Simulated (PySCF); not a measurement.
**quartet C2H5O at 6 levels**

We compute a comparison of 6 runs (U-wB97X/aug-cc-pVDZ, UBHLYP/aug-cc-pVDZ, UCAM-B3LYP/aug-cc-pVDZ, UM06-2X/aug-cc-pVDZ, UPBE0/aug-cc-pVDZ, UTPSS/aug-cc-pVDZ) of quartet C2H5O. Input form: a Python script.

The calculation is run with PySCF 2.14.0.

### Step 1. The structure to begin with

C2H5O has 8 atoms, charge 0, and is taken as a quartet. SMILES of the parent species: `CC[O]`. The shape is that of a PBE0-D4/def2-TZVP optimisation. That shape belongs to the parent species and isn't relaxed for this state.

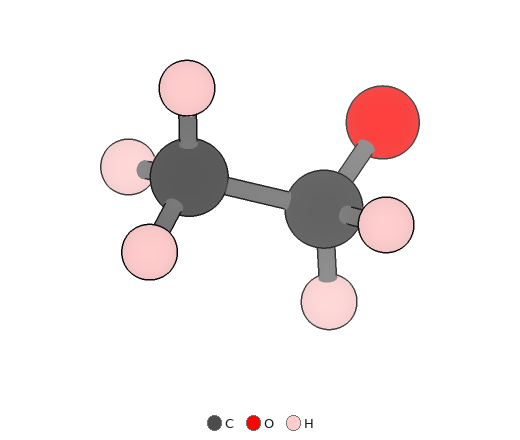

Viewed from a chosen angle; carbon dark grey, oxygen red, hydrogen pink.

### Step 2. The energy at U-wB97X/aug-cc-pVDZ (run 1)

mol.xyz reads:

```xyz
8
C2H5O
C     -0.448800     0.594100    -0.264500
C      0.392800    -0.560600     0.239800
O      1.676500    -0.263400     0.560000
H     -1.464700     0.263300    -0.495200
H     -0.010900     1.018500    -1.170000
H     -0.505800     1.382200     0.488700
H      0.422200    -1.394700    -0.489000
H     -0.061300    -1.039300     1.130100
```

input.py reads:

```python
from pyscf import gto, dft

mol = gto.M(
    atom='mol.xyz',
    basis='aug-cc-pvdz',
    verbose=4,
    spin=3,
    max_memory=1860,
)

mf = dft.UKS(mol)
mf.xc = 'wb97x'
mf.grids.level = 5
mf.conv_tol = 1e-10
mf.kernel()
if not mf.converged:
    mf = mf.newton().run(mf.mo_coeff, mf.mo_occ)

e_final = mf.e_tot
print(f'total energy: {e_final:.8f} hartree')
```

On the command line:

```console
$ OMP_NUM_THREADS=1 python input.py
```

Log:

```text
PySCF version 2.14.0

[... 56 lines left out ...]
[... the frontier-level lines of each cycle are left out ...]
[... 11 lines left out ...]
[... 11 lines left out ...]
[... 11 lines left out ...]
[... 11 lines left out ...]
[... 11 lines left out ...]
[... 11 lines left out ...]
[... 11 lines left out ...]
[... 11 lines left out ...]
[... 5 lines left out ...]

cycle= 18 E= -154.084061472459  delta_E= -5.58e-09  |g|= 1.15e-05  |ddm|= 0.00237


cycle= 19 E= -154.08406147329  delta_E= -8.31e-10  |g|= 5.34e-06  |ddm|= 0.000823


cycle= 20 E= -154.084061473528  delta_E= -2.38e-10  |g|= 3e-06  |ddm|= 0.000462


cycle= 21 E= -154.084061473597  delta_E= -6.9e-11  |g|= 1.82e-06  |ddm|= 9.21e-05


Extra cycle  E= -154.084061473612  delta_E= -1.59e-11  |g|= 1.48e-06  |ddm|= 5.36e-05
converged SCF energy = -154.084061473612  <S^2> = 3.7621197  2S+1 = 4.0060553
total energy: -154.08406147 hartree
```

Run time: 2.3 min. Hardware: 1 thread of Arm Neoverse N1, shared host; peak memory 0.62 GiB.

### Step 3. The energy at UBHLYP/aug-cc-pVDZ (run 2)

run.py reads:

```python
from pyscf import gto, dft

molecule = gto.M(
    atom='''
C   -0.448800   0.594100  -0.264500
C    0.392800  -0.560600   0.239800
O    1.676500  -0.263400   0.560000
H   -1.464700   0.263300  -0.495200
H   -0.010900   1.018500  -1.170000
H   -0.505800   1.382200   0.488700
H    0.422200  -1.394700  -0.489000
H   -0.061300  -1.039300   1.130100
''',
    verbose=4,
    max_memory=1860,
    spin=3,
    basis='aug-cc-pvdz',
)

mf = dft.UKS(molecule)
mf.xc = 'bhandhlyp'
mf.conv_tol = 1e-10
mf.grids.level = 5
mf.kernel()
if not mf.converged:
    mf = mf.newton().run(mf.mo_coeff, mf.mo_occ)

e_final = mf.e_tot
print('E(%s) = %.9f' % ('BHLYP', e_final))
```

On the command line:

```console
$ OMP_NUM_THREADS=1 python run.py
```

Log:

```text
PySCF version 2.14.0

[... 63 lines left out ...]
[... the frontier-level lines of each cycle are left out ...]
[... 11 lines left out ...]
[... 11 lines left out ...]
[... 11 lines left out ...]
[... 11 lines left out ...]
[... 11 lines left out ...]
[... 5 lines left out ...]

cycle= 13 E= -154.049582726401  delta_E= -1.99e-08  |g|= 4.21e-05  |ddm|= 0.00211


cycle= 14 E= -154.049582732434  delta_E= -6.03e-09  |g|= 1.23e-05  |ddm|= 0.00159


cycle= 15 E= -154.04958273348  delta_E= -1.05e-09  |g|= 4.58e-06  |ddm|= 0.000694


cycle= 16 E= -154.049582733561  delta_E= -8.1e-11  |g|= 2.39e-06  |ddm|= 0.000112


Extra cycle  E= -154.049582733573  delta_E= -1.17e-11  |g|= 1.78e-06  |ddm|= 3.85e-05
converged SCF energy = -154.049582733573  <S^2> = 3.7669685  2S+1 = 4.0084753
E(BHLYP) = -154.049582734
```

Run time: 80 s. Hardware: 1 thread of Arm Neoverse N1, shared host; peak memory 0.62 GiB.

Run 3 isn't shown in full; the table further down has it.

### Step 4. The energy at UM06-2X/aug-cc-pVDZ (run 4)

job.py reads:

```python
from pyscf import gto, dft

system = gto.M(
    atom='''
C     -0.448800     0.594100    -0.264500
C      0.392800    -0.560600     0.239800
O      1.676500    -0.263400     0.560000
H     -1.464700     0.263300    -0.495200
H     -0.010900     1.018500    -1.170000
H     -0.505800     1.382200     0.488700
H      0.422200    -1.394700    -0.489000
H     -0.061300    -1.039300     1.130100
''',
    max_memory=1860,
    spin=3,
    basis='aug-cc-pvdz',
    verbose=4,
)

mf = dft.UKS(system, xc='m06-2x')
mf.grids.level = 5
mf.conv_tol = 1e-10
mf.kernel()
if not mf.converged:
    mf = mf.newton().run(mf.mo_coeff, mf.mo_occ)

energy = mf.e_tot
print('Final energy', energy)
```

On the command line:

```console
$ OMP_NUM_THREADS=1 python job.py
```

Log:

```text
PySCF version 2.14.0

[... 58 lines left out ...]
[... the frontier-level lines of each cycle are left out ...]
[... 11 lines left out ...]
[... 11 lines left out ...]
[... 11 lines left out ...]
[... 11 lines left out ...]
[... 11 lines left out ...]
[... 11 lines left out ...]
[... 5 lines left out ...]

cycle= 14 E= -154.058406571756  delta_E= -1.22e-09  |g|= 1.27e-05  |ddm|= 0.000405


cycle= 15 E= -154.058406572256  delta_E= -5.01e-10  |g|= 6.68e-06  |ddm|= 0.000321


cycle= 16 E= -154.058406572401  delta_E= -1.45e-10  |g|= 2.22e-06  |ddm|= 0.000398


cycle= 17 E= -154.058406572414  delta_E= -1.26e-11  |g|= 7.68e-07  |ddm|= 7.11e-05


Extra cycle  E= -154.058406572416  delta_E= -1.76e-12  |g|= 4.49e-07  |ddm|= 1.4e-05
converged SCF energy = -154.058406572416  <S^2> = 3.7630783  2S+1 = 4.0065338
Final energy -154.0584065724157
```

Run time: 3.5 min. Hardware: 1 thread of Arm Neoverse N1, shared host; peak memory 0.67 GiB.

Run 5 isn't shown in full; the table further down has it.

### Step 5. A single-point energy at UTPSS/aug-cc-pVDZ (run 6)

job.py reads:

```python
from pyscf import gto, dft

molecule = gto.M(
    atom=[
    ('C', (-0.448800, 0.594100, -0.264500)),
    ('C', (0.392800, -0.560600, 0.239800)),
    ('O', (1.676500, -0.263400, 0.560000)),
    ('H', (-1.464700, 0.263300, -0.495200)),
    ('H', (-0.010900, 1.018500, -1.170000)),
    ('H', (-0.505800, 1.382200, 0.488700)),
    ('H', (0.422200, -1.394700, -0.489000)),
    ('H', (-0.061300, -1.039300, 1.130100)),
],
    max_memory=1860,
    basis='aug-cc-pvdz',
    spin=3,
    verbose=3,
    charge=0,
)

mf = dft.UKS(molecule, xc='tpss')
mf.grids.level = 5
mf.conv_tol = 1e-10
mf.kernel()
if not mf.converged:
    mf = mf.newton().run(mf.mo_coeff, mf.mo_occ)

e_tot = mf.e_tot
print('Final energy', e_tot)
```

On the command line:

```console
$ OMP_NUM_THREADS=1 python job.py
```

Log:

```text
WARN: HOMO -0.0253892677925682 >= LUMO -0.33087535334989

WARN: HOMO -0.0817919651512371 >= LUMO -0.347946038317434

WARN: HOMO -0.0663864288190501 >= LUMO -0.317533660540732

WARN: HOMO -0.0656072870855118 >= LUMO -0.334361817525891

WARN: HOMO -0.0677586621182473 >= LUMO -0.328307859458559

WARN: HOMO -0.0670267857655844 >= LUMO -0.325015609936785

WARN: HOMO -0.0674729365021216 >= LUMO -0.326591997613202

WARN: HOMO -0.0674687844072164 >= LUMO -0.326418907901779

WARN: HOMO -0.0674281666975554 >= LUMO -0.326475116876483

WARN: HOMO -0.0674319229926725 >= LUMO -0.326453212228852

WARN: HOMO -0.0674338312057436 >= LUMO -0.32645443615468

WARN: HOMO -0.067435266248502 >= LUMO -0.326456247253017

WARN: HOMO -0.0674359285303563 >= LUMO -0.326457835630832

WARN: HOMO -0.0674358254401075 >= LUMO -0.326456632788135

WARN: HOMO -0.0674358472433285 >= LUMO -0.326457141261669

converged SCF energy = -154.178933914813  <S^2> = 3.7571002  2S+1 = 4.0035485
Final energy -154.1789339148134
```

Run time: 3 min. Hardware: 1 thread of Arm Neoverse N1, shared host; peak memory 0.67 GiB.

### Step 6. The series

| run | level | energy (Eh) | dipole moment (D) | HOMO energy (eV) | ⟨S²⟩ | wall time |
| --- | --- | --- | --- | --- | --- | --- |
| 1 | U-wB97X/aug-cc-pVDZ | -154.084061 | 4.89 | -3.26 | 3.762 | 2.3 min |
| 2 | UBHLYP/aug-cc-pVDZ | -154.049583 | 3.17 | -2.54 | 3.767 | 80 s |
| 3 | UCAM-B3LYP/aug-cc-pVDZ | -154.063358 | 3.47 | -2.91 | 3.761 | 1.9 min |
| 4 | UM06-2X/aug-cc-pVDZ | -154.058407 | 3.79 | -2.75 | 3.763 | 3.5 min |
| 5 | UPBE0/aug-cc-pVDZ | -153.968715 | 3.35 | -2.31 | 3.761 | 80 s |
| 6 | UTPSS/aug-cc-pVDZ | -154.178934 | 3.32 | -1.84 | 3.757 | 3 min |

### Step 7. What came out

```
                                 quantity          value
                      run 6: total energy  -154.17893 Eh
                     run 6: dipole moment         3.32 D
run 6: HOMO energy (highest over α and β)       -1.84 eV
                              run 6: ⟨S²⟩          3.757
```

**Reading.** The dipole moment (its size) runs from 3.17 D (UBHLYP/aug-cc-pVDZ) to 4.89 D (U-wB97X/aug-cc-pVDZ). Totals of different functionals can't be ranked against each other. All runs together took 13 min, the longest 3.5 min.
